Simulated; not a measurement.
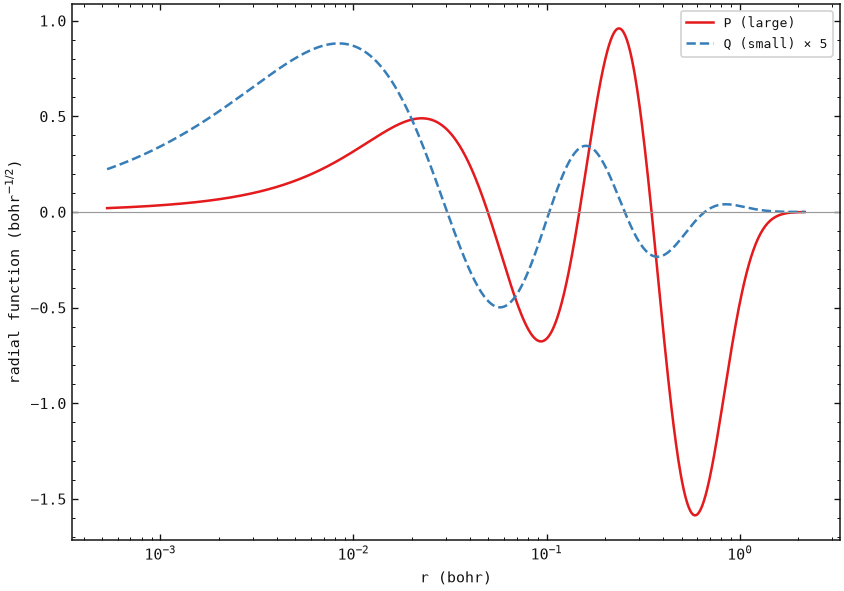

System: the americium ion Am²⁹⁺, configuration [Kr] 4d10 4f14 5s2 5p4 (5p1/2: 2, 5p3/2: 2). Level of theory: Dirac Kohn-Sham, exchange-only PBE, spin-unpolarised, spherical densities, finite nucleus. Computed with the in-house radial solver.

The plot shows the large and small radial components of the 5p1/2 spinor.

### Describe it and give its main numbers.

The spinor has κ = 1: the large component has l = 1 and 3 radial nodes (r = 0.0496, 0.148 and 0.350 bohr), the small one has l = 0. The small component carries 0.15 % of the norm; ⟨r⟩ = 0.600 bohr and the eigenvalue is −993.3 eV.

Timing: the run behind this took 0.14 s on one thread (processor not recorded).
